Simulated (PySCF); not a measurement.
# 1,1-dimethoxypropane (C5H12O2): runs on many settings, part 2 of 2

PySCF 2.14.0. Atoms count from 0.

## 5. NMR shieldings: KT3/cc-pVDZ

What the job is given:

```
{"job": {"kind": "nmr", "xc": "KT3", "basis": "cc-pVDZ", "pop": true, "scf": {"guess": "vsap"}, "grid": 3}, "charge": 0, "multiplicity": 1}
C     -0.491023    -1.976622    -1.332789
C      0.560976    -0.936457    -0.974730
C      0.009882     0.111237    -0.003082
O     -0.984399     0.821279    -0.665758
C     -1.685740     1.735937     0.148112
O      1.010899     1.018605     0.422462
C      1.738477     0.622546     1.554177
H     -0.092254    -2.680416    -2.058867
H     -0.802072    -2.529654    -0.448666
H     -1.361458    -1.486262    -1.758977
H      0.888559    -0.406605    -1.869035
H      1.427582    -1.415794    -0.516369
H     -0.414367    -0.389457     0.896515
H     -2.444407     2.186390    -0.487814
H     -1.019504     2.510969     0.536372
H     -2.166024     1.218551     0.988719
H      1.075892     0.432364     2.408746
H      2.404983     1.450129     1.790029
H      2.334194    -0.277491     1.363493
```

With the program's defaults for keys left out, this is: GIAO KT3/cc-pVDZ NMR shielding, non-relativistic, gas phase.

Log:

```text
final grid: 216456 points
cycle   1  E = -340.5808501470  dE =  1.088e+01  |g| = 6.219e+00  |ddm| = 3.159e+01
cycle   2  E = -303.5920151055  dE =  3.699e+01  |g| = 1.197e+01  |ddm| = 4.304e+01
cycle   3  E = -350.1715665198  dE = -4.658e+01  |g| = 3.571e+00  |ddm| = 2.956e+01
cycle   4  E = -352.2321352868  dE = -2.061e+00  |g| = 2.176e+00  |ddm| = 8.879e+00
cycle   5  E = -353.3025072583  dE = -1.070e+00  |g| = 5.440e-01  |ddm| = 3.508e+00
cycle   6  E = -353.3111758264  dE = -8.669e-03  |g| = 5.002e-01  |ddm| = 1.366e+00
cycle   7  E = -353.3629116000  dE = -5.174e-02  |g| = 7.312e-02  |ddm| = 7.243e-01
cycle   8  E = -353.3637755463  dE = -8.639e-04  |g| = 3.781e-02  |ddm| = 1.393e-01
cycle   9  E = -353.3640565407  dE = -2.810e-04  |g| = 7.844e-03  |ddm| = 5.528e-02
cycle  10  E = -353.3640688580  dE = -1.232e-05  |g| = 2.189e-03  |ddm| = 1.401e-02
cycle  11  E = -353.3640700181  dE = -1.160e-06  |g| = 3.003e-04  |ddm| = 3.898e-03
cycle  12  E = -353.3640700415  dE = -2.345e-08  |g| = 6.143e-05  |ddm| = 6.366e-04
cycle  13  E = -353.3640700426  dE = -1.095e-09  |g| = 1.580e-05  |ddm| = 1.428e-04
cycle  14  E = -353.3640700427  dE = -3.092e-11  |g| = 1.230e-05  |ddm| = 4.257e-05
converged SCF energy = -353.3640700427

GIAO shielding tensors (ppm)
atom      isotropic    diamagn.    paramagn.     s11        s22        s33       span
  0 C      183.041     244.614     -61.573    174.721    178.989    195.413     20.692
  1 C      165.756     247.611     -81.855    149.717    168.956    178.596     28.880
  2 C       85.347     250.720    -165.373     67.371     84.323    104.347     36.976
  3 O      256.004     392.874    -136.870    207.981    260.058    299.972     91.991
  4 C      141.763     243.368    -101.605    107.888    124.794    192.607     84.718
  5 O      272.280     394.189    -121.909    235.472    250.318    331.048     95.576
  6 C      142.258     243.916    -101.658    112.858    121.565    192.350     79.492
  7 H       30.849      27.802       3.047     26.712     28.272     37.563     10.851
  8 H       31.173      31.416      -0.243     27.350     29.263     36.906      9.556
  9 H       30.679      31.181      -0.503     25.764     30.687     35.584      9.820
 10 H       30.485      32.073      -1.588     26.996     29.787     34.671      7.675
 11 H       30.119      32.817      -2.698     25.244     30.776     34.338      9.094
 12 H       27.716      36.847      -9.132     26.516     27.994     28.637      2.121
 13 H       28.260      29.363      -1.104     24.487     26.087     34.205      9.718
 14 H       27.769      30.698      -2.929     23.201     26.542     33.565     10.364
 15 H       28.848      31.209      -2.361     25.435     26.397     34.712      9.278
 16 H       28.649      31.469      -2.821     24.781     26.701     34.464      9.684
 17 H       28.147      29.330      -1.182     24.560     25.811     34.071      9.511
 18 H       28.489      31.332      -2.843     24.155     26.846     34.466     10.311
```

Run time: 2.4 min. Hardware: 1 thread of Intel Xeon at 2.50GHz, shared host; peak memory 0.76 GiB.

This run: δ C2 110.9, C4 54.3, C1 30.5, C0 13.2, H12 4.09, H13 3.44 ppm (means over like atoms).

## 6. Shielding tensors: OPBE/pcSseg-1

Settings changed since step 5:

```diff
@@ -1,2 +1,2 @@
-{"job": {"kind": "nmr", "xc": "KT3", "basis": "cc-pVDZ", "pop": true, "scf": {"guess": "vsap"}, "grid": 3}, "charge": 0, "multiplicity": 1}
+{"job": {"kind": "nmr", "xc": "OPBE", "basis": "pcSseg-1", "pop": true, "scf": {"guess": "1e", "max_cycle": 92}}, "charge": 0, "multiplicity": 1}
 C     -0.491023    -1.976622    -1.332789
```

With the program's defaults for keys left out, this is: GIAO OPBE/pcSseg-1 NMR shielding, non-relativistic, gas phase.

Log:

```text
final grid: 142920 points
cycle   1  E = -194.7656013468  dE =  1.105e-01  |g| = 1.374e+01  |ddm| = 7.017e+01
cycle   2  E = -130.2448935510  dE =  6.452e+01  |g| = 2.338e+01  |ddm| = 7.083e+01
cycle   3  E = -294.2791150819  dE = -1.640e+02  |g| = 1.226e+01  |ddm| = 1.763e+01
cycle   4  E = -323.9235358070  dE = -2.964e+01  |g| = 7.148e+00  |ddm| = 1.415e+01
cycle   5  E = -294.7253692430  dE =  2.920e+01  |g| = 1.032e+01  |ddm| = 2.225e+01
cycle   6  E = -347.1308627888  dE = -5.241e+01  |g| = 2.075e+00  |ddm| = 2.098e+01
cycle   7  E = -345.9764028154  dE =  1.154e+00  |g| = 3.157e+00  |ddm| = 4.836e+00
cycle   8  E = -347.9321345123  dE = -1.956e+00  |g| = 4.367e-01  |ddm| = 3.934e+00
cycle   9  E = -347.9601488041  dE = -2.801e-02  |g| = 2.512e-01  |ddm| = 4.663e-01
cycle  10  E = -347.9695325511  dE = -9.384e-03  |g| = 1.504e-01  |ddm| = 2.793e-01
cycle  11  E = -347.9743360897  dE = -4.804e-03  |g| = 3.852e-02  |ddm| = 1.371e-01
cycle  12  E = -347.9745568279  dE = -2.207e-04  |g| = 2.135e-02  |ddm| = 4.331e-02
cycle  13  E = -347.9746593702  dE = -1.025e-04  |g| = 3.775e-03  |ddm| = 2.019e-02
cycle  14  E = -347.9746627775  dE = -3.407e-06  |g| = 7.850e-04  |ddm| = 4.119e-03
cycle  15  E = -347.9746628777  dE = -1.002e-07  |g| = 3.783e-04  |ddm| = 9.518e-04
cycle  16  E = -347.9746629102  dE = -3.257e-08  |g| = 1.331e-04  |ddm| = 3.695e-04
cycle  17  E = -347.9746629139  dE = -3.633e-09  |g| = 2.652e-05  |ddm| = 1.196e-04
cycle  18  E = -347.9746629140  dE = -1.312e-10  |g| = 1.002e-05  |ddm| = 3.096e-05
converged SCF energy = -347.9746629140

GIAO shielding tensors (ppm)
atom      isotropic    diamagn.    paramagn.     s11        s22        s33       span
  0 C      175.518     247.672     -72.154    167.318    170.991    188.244     20.926
  1 C      159.025     249.350     -90.326    143.557    161.321    172.197     28.640
  2 C       75.532     247.611    -172.080     56.813     74.412     95.370     38.556
  3 O      252.289     397.176    -144.887    197.703    255.946    303.219    105.515
  4 C      130.845     245.633    -114.788     95.417    112.737    184.381     88.964
  5 O      271.278     398.741    -127.464    232.375    244.437    337.021    104.646
  6 C      131.411     245.720    -114.309    100.400    109.742    184.091     83.691
  7 H       30.670      28.072       2.598     26.203     27.837     37.970     11.766
  8 H       31.032      30.427       0.605     26.917     29.051     37.129     10.212
  9 H       30.421      30.434      -0.012     25.223     30.423     35.617     10.394
 10 H       30.270      31.830      -1.561     26.483     29.481     34.844      8.360
 11 H       29.959      32.255      -2.296     24.737     30.546     34.593      9.856
 12 H       27.575      34.908      -7.334     26.344     27.850     28.530      2.186
 13 H       27.978      28.882      -0.904     24.004     25.715     34.215     10.212
 14 H       27.574      30.143      -2.569     22.994     26.330     33.397     10.404
 15 H       28.676      30.275      -1.600     25.142     26.160     34.724      9.582
 16 H       28.465      30.447      -1.982     24.506     26.392     34.496      9.989
 17 H       27.839      28.795      -0.956     24.036     25.344     34.135     10.099
 18 H       28.284      30.451      -2.167     23.870     26.531     34.452     10.582
```

Run time: 2.3 min. Hardware: 1 thread of Intel Xeon at 2.50GHz, shared host; peak memory 0.84 GiB.

Despite a poor start guess, the SCF converged in 18 cycles.

In short: δ C2 112.0, C4 56.4, C1 28.5, C0 12.0, H12 4.10, H13 3.54 ppm (means over like atoms).

## 7. Run by run: NMR shifts

Isotropic shieldings (ppm) of some atoms, chosen among heavy atoms and hydrogens apart, means over like atoms, with basis size and wall time:

```csv
run,C2,C4,C1,C0,H10,H7,O3,functions,time
LDA/pcSseg-0 in chloroform,64.9,131.7,162.7,182.1,31.02,31.63,279.2,87,21 s
KT3/cc-pVDZ,85.3,142.0,165.8,183.0,30.30,30.90,264.1,158,2.4 min
OPBE/pcSseg-1,75.5,131.1,159.0,175.5,30.11,30.71,261.8,179,2.3 min
```

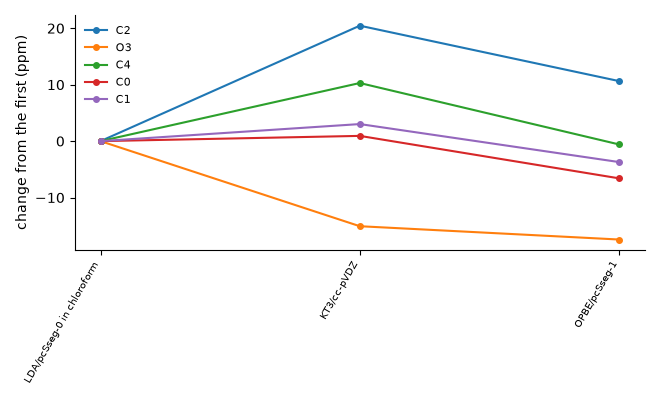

How five of the tabulated atoms move from run to run.

## 8. Outcome

This closing draws on all 2 parts.

| quantity | value |
| --- | --- |
| lowest singlet (PBE0/def2-SVPD) | 7.07 eV (175 nm), f = 0.020 |
| brightest single state of those computed | state 5, 8.02 eV, f = 0.056 |
| lowest triplet | 6.91 eV |
| shieldings of C, H (LDA/pcSseg-0, chloroform, a mean where the table joins atoms) | C2 64.9, C4 131.7, C1 162.7, C0 182.1, H12 28.4, H13 28.8, H10 31.0, H7 31.6 ppm and more |
| range of the shielding of C2 | 64.9 to 85.3 ppm |
| property runs in this session | 5, of which 1 failed and 0 gave unsound results |

**Reading.** Single values in the summary come from the first run of each kind that ended normally (LDA/pcSseg-0; PBE0/def2-SVPD), which need not be the best level. The first singlet state (HOMO→LUMO 0.95) lies at 7.07 eV and is weak; of the 25 states computed, the strongest absorption comes from states 24 to 25 together at 9.56 eV (the last computed, so partners may be missing). The lowest triplet lies 0.16 eV below the lowest singlet. States above −ε(HOMO) lie where TDDFT describes them poorly and they hang on the basis; the brightest is among them. At LDA/pcSseg-0: The largest span, 129 ppm, is at O3, O5, where the paramagnetic term is -120 ppm. In ppm, C2 moves most: its shielding spreads over 20.5 ppm, from 64.9 (LDA/pcSseg-0 in chloroform) to 85.3 (KT3/cc-pVDZ).
